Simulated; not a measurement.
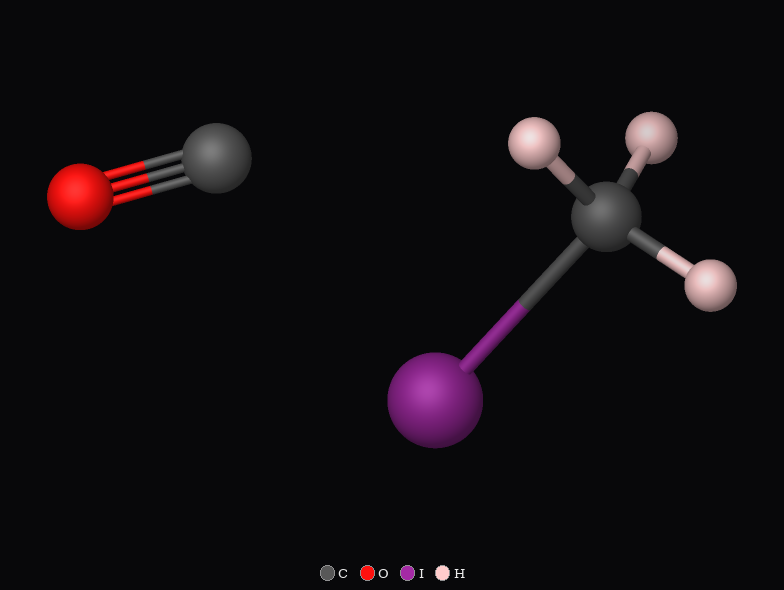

A ball-and-stick model of a molecule. Multiple sticks mark multiple bonds (one Kekulé form).

The computed structure is the end point of a PBE-D4/def2-SVP optimisation. No frequency run is at hand to confirm it as a minimum.

Question: Count the atoms of each element.

Answer: C₂H₃IO, 7 atoms: 2 carbon, 3 hydrogen, 1 iodine and 1 oxygen. Judged by distances it falls into 2 fragments: CO, CH3I.

Question: Does it have rings?

Answer: It has no ring.

The calculation behind this (7 atoms in its input) needed 13 s on 4 threads of Intel Xeon Platinum 8488C. The host was shared, so the time is rough. The program was a development build.
